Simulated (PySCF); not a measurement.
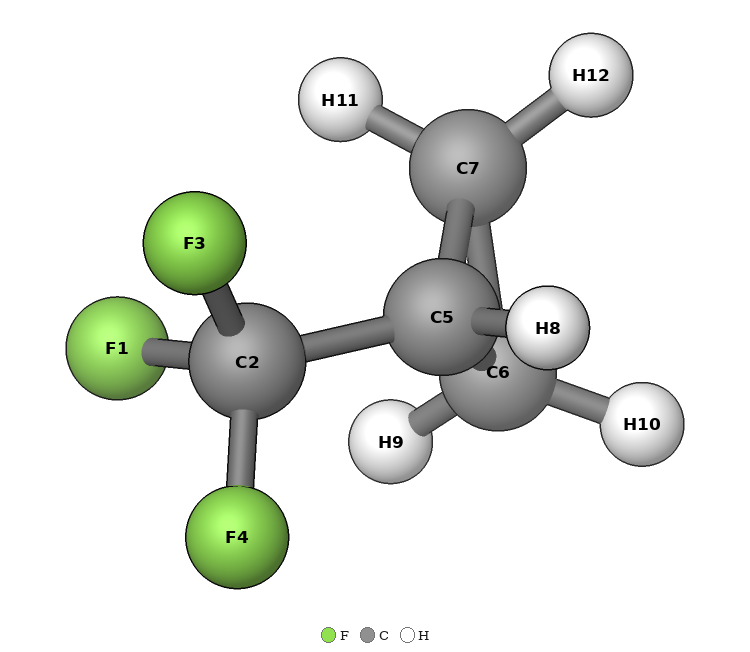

The computed structure is the end point of a PBE0-D3(BJ)/def2-SVP optimisation. No frequency run is at hand to confirm it as a minimum. Method: TDDFT CAM-B3LYP/def2-SVPD, vertical, gas phase, core orbitals frozen in the response (PySCF 2.14.0), and the same with a continuum solvent (IEF-PCM, Bondi radii x 1.2, gas-phase geometry).

How do dipole (D), HOMO–LUMO gap (eV), lowest singlet (eV) change in chloroform (ε = 4.7), acetone (ε = 20.5)?

```csv
medium,dipole (D),HOMO–LUMO gap (eV),lowest singlet (eV)
gas phase,2.61,12.06,8.77
chloroform,3.00,12.01,8.86
acetone,3.12,11.96,8.89
```

Cost: 3 timed runs behind this (TDDFT CAM-B3LYP/def2-SVPD; inputs of 12 atoms) took 21 to 25 s of wall time each, on one thread of Intel Xeon Platinum 8581C. The hosts were shared with other jobs.
